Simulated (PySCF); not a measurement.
Excited-state calculation of C3H4BrF3Si (charge +2)

- system: C3H4BrF3Si, charge +2
- method: TDDFT PBE0/def2-SVPD, vertical, gas phase, core orbitals frozen in the response (PySCF 2.14.0)

The run did not end well. The geometry comes from this level: GFN2-xTB.

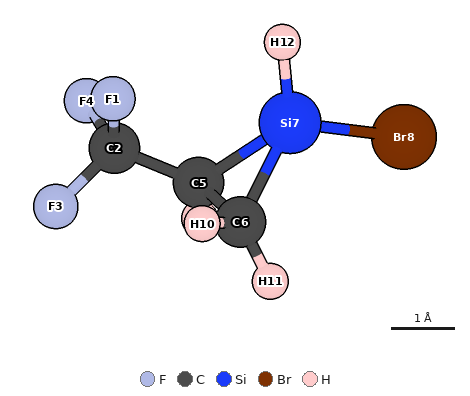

*The input geometry (ball-and-stick view, seen at a tilt; atoms are numbered from 1 in the order of the input).*

**The input**
```
{"job": {"kind": "uv", "xc": "PBE0", "basis": "def2-SVPD", "nstates": 1, "ntriplets": 2, "tda": false, "scf": {"diis": false, "max_cycle": 58}}, "charge": 2, "multiplicity": 1}
F      1.053634    -1.427981     0.923229
C     -0.272970    -1.300982     0.698752
F     -0.634999    -2.402181     0.014311
F     -0.861181    -1.400533     1.904565
C     -0.600704    -0.030505     0.006404
C      0.275314     0.257750    -1.241563
Si     0.613272     1.400025     0.203696
Br    -0.344328     3.382626     0.090512
H     -1.672262     0.086928    -0.106824
H      0.972836    -0.526756    -1.501449
H     -0.268218     0.606460    -2.110041
H      1.740804     1.354463     1.092379
```

The first line tells a small driver script what to run in PySCF; the rest is the geometry in Å.

Run on 1 CPU thread, shared host.

Launch command:
```bash
OMP_NUM_THREADS=1 python <driver script> task.json out
```

**Log**
```
final grid: 114928 points
cycle   1  E = -3277.1700502312  dE =  1.233e+00  |g| = 1.069e+00  |ddm| = 4.740e+00
cycle   2  E = -3275.3892256746  dE =  1.781e+00  |g| = 2.797e+00  |ddm| = 5.172e+00
cycle   3  E = -3269.9390427588  dE =  5.450e+00  |g| = 4.975e+00  |ddm| = 1.103e+01
cycle   4  E = -3172.3596461703  dE =  9.758e+01  |g| = 1.545e+01  |ddm| = 5.241e+01
cycle   5  E = -2707.6842014754  dE =  4.647e+02  |g| = 2.874e+01  |ddm| = 1.838e+02
cycle   6  E = -2870.1836155928  dE = -1.625e+02  |g| = 1.156e+01  |ddm| = 2.636e+02
cycle   7  E = -2329.2988763436  dE =  5.409e+02  |g| = 2.857e+01  |ddm| = 3.092e+02
cycle   8  E = -2744.1071176899  dE = -4.148e+02  |g| = 8.860e+00  |ddm| = 3.903e+02
cycle   9  E = -2315.5784828095  dE =  4.285e+02  |g| = 2.476e+01  |ddm| = 4.097e+02
cycle  10  E = -2744.0814061098  dE = -4.285e+02  |g| = 8.829e+00  |ddm| = 4.065e+02
cycle  11  E = -2315.6014494844  dE =  4.285e+02  |g| = 2.476e+01  |ddm| = 4.066e+02
cycle  12  E = -2744.0816081021  dE = -4.285e+02  |g| = 8.829e+00  |ddm| = 4.066e+02
cycle  13  E = -2315.6015175982  dE =  4.285e+02  |g| = 2.476e+01  |ddm| = 4.066e+02
cycle  14  E = -2744.0816123772  dE = -4.285e+02  |g| = 8.829e+00  |ddm| = 4.066e+02
cycle  15  E = -2315.6015177497  dE =  4.285e+02  |g| = 2.476e+01  |ddm| = 4.066e+02
cycle  16  E = -2744.0816124443  dE = -4.285e+02  |g| = 8.829e+00  |ddm| = 4.066e+02
cycle  17  E = -2315.6015177479  dE =  4.285e+02  |g| = 2.476e+01  |ddm| = 4.066e+02
cycle  18  E = -2744.0816124453  dE = -4.285e+02  |g| = 8.829e+00  |ddm| = 4.066e+02
cycle  19  E = -2315.6015177479  dE =  4.285e+02  |g| = 2.476e+01  |ddm| = 4.066e+02
cycle  20  E = -2744.0816124453  dE = -4.285e+02  |g| = 8.829e+00  |ddm| = 4.066e+02
cycle  21  E = -2315.6015177479  dE =  4.285e+02  |g| = 2.476e+01  |ddm| = 4.066e+02
cycle  22  E = -2744.0816124453  dE = -4.285e+02  |g| = 8.829e+00  |ddm| = 4.066e+02
cycle  23  E = -2315.6015177479  dE =  4.285e+02  |g| = 2.476e+01  |ddm| = 4.066e+02
cycle  24  E = -2744.0816124453  dE = -4.285e+02  |g| = 8.829e+00  |ddm| = 4.066e+02
cycle  25  E = -2315.6015177479  dE =  4.285e+02  |g| = 2.476e+01  |ddm| = 4.066e+02
cycle  26  E = -2744.0816124453  dE = -4.285e+02  |g| = 8.829e+00  |ddm| = 4.066e+02
cycle  27  E = -2315.6015177479  dE =  4.285e+02  |g| = 2.476e+01  |ddm| = 4.066e+02
cycle  28  E = -2744.0816124453  dE = -4.285e+02  |g| = 8.829e+00  |ddm| = 4.066e+02
cycle  29  E = -2315.6015177479  dE =  4.285e+02  |g| = 2.476e+01  |ddm| = 4.066e+02
cycle  30  E = -2744.0816124453  dE = -4.285e+02  |g| = 8.829e+00  |ddm| = 4.066e+02
cycle  31  E = -2315.6015177479  dE =  4.285e+02  |g| = 2.476e+01  |ddm| = 4.066e+02
cycle  32  E = -2744.0816124453  dE = -4.285e+02  |g| = 8.829e+00  |ddm| = 4.066e+02
cycle  33  E = -2315.6015177479  dE =  4.285e+02  |g| = 2.476e+01  |ddm| = 4.066e+02
cycle  34  E = -2744.0816124453  dE = -4.285e+02  |g| = 8.829e+00  |ddm| = 4.066e+02
cycle  35  E = -2315.6015177479  dE =  4.285e+02  |g| = 2.476e+01  |ddm| = 4.066e+02
cycle  36  E = -2744.0816124453  dE = -4.285e+02  |g| = 8.829e+00  |ddm| = 4.066e+02
cycle  37  E = -2315.6015177479  dE =  4.285e+02  |g| = 2.476e+01  |ddm| = 4.066e+02
cycle  38  E = -2744.0816124453  dE = -4.285e+02  |g| = 8.829e+00  |ddm| = 4.066e+02
cycle  39  E = -2315.6015177479  dE =  4.285e+02  |g| = 2.476e+01  |ddm| = 4.066e+02
cycle  40  E = -2744.0816124453  dE = -4.285e+02  |g| = 8.829e+00  |ddm| = 4.066e+02
cycle  41  E = -2315.6015177479  dE =  4.285e+02  |g| = 2.476e+01  |ddm| = 4.066e+02
cycle  42  E = -2744.0816124453  dE = -4.285e+02  |g| = 8.829e+00  |ddm| = 4.066e+02
cycle  43  E = -2315.6015177479  dE =  4.285e+02  |g| = 2.476e+01  |ddm| = 4.066e+02
cycle  44  E = -2744.0816124453  dE = -4.285e+02  |g| = 8.829e+00  |ddm| = 4.066e+02
cycle  45  E = -2315.6015177479  dE =  4.285e+02  |g| = 2.476e+01  |ddm| = 4.066e+02
cycle  46  E = -2744.0816124453  dE = -4.285e+02  |g| = 8.829e+00  |ddm| = 4.066e+02
cycle  47  E = -2315.6015177479  dE =  4.285e+02  |g| = 2.476e+01  |ddm| = 4.066e+02
cycle  48  E = -2744.0816124453  dE = -4.285e+02  |g| = 8.829e+00  |ddm| = 4.066e+02
cycle  49  E = -2315.6015177479  dE =  4.285e+02  |g| = 2.476e+01  |ddm| = 4.066e+02
cycle  50  E = -2744.0816124453  dE = -4.285e+02  |g| = 8.829e+00  |ddm| = 4.066e+02
cycle  51  E = -2315.6015177479  dE =  4.285e+02  |g| = 2.476e+01  |ddm| = 4.066e+02
cycle  52  E = -2744.0816124453  dE = -4.285e+02  |g| = 8.829e+00  |ddm| = 4.066e+02
cycle  53  E = -2315.6015177479  dE =  4.285e+02  |g| = 2.476e+01  |ddm| = 4.066e+02
cycle  54  E = -2744.0816124453  dE = -4.285e+02  |g| = 8.829e+00  |ddm| = 4.066e+02
cycle  55  E = -2315.6015177479  dE =  4.285e+02  |g| = 2.476e+01  |ddm| = 4.066e+02
cycle  56  E = -2744.0816124453  dE = -4.285e+02  |g| = 8.829e+00  |ddm| = 4.066e+02
cycle  57  E = -2315.6015177479  dE =  4.285e+02  |g| = 2.476e+01  |ddm| = 4.066e+02
cycle  58  E = -2744.0816124453  dE = -4.285e+02  |g| = 8.829e+00  |ddm| = 4.066e+02
SCF not converged, last energy = -2744.0816124453
```

**What the run reported**

```csv
quantity,value
outcome,not converged
total energy,−2744.081612 hartree
HOMO,−174.48 eV
LUMO,−165.33 eV
wall time,2.3 min
peak memory,0.82 GiB
```

Some settings of this run were drawn to be unusual or wrong. The run did not converge. At least one of its steps failed, so the values that rest on that step are not results. Spin–orbit coupling is left out, which matters for the heavy atoms.

Hardware: one thread of Arm Neoverse N1. The machine was shared with other jobs.
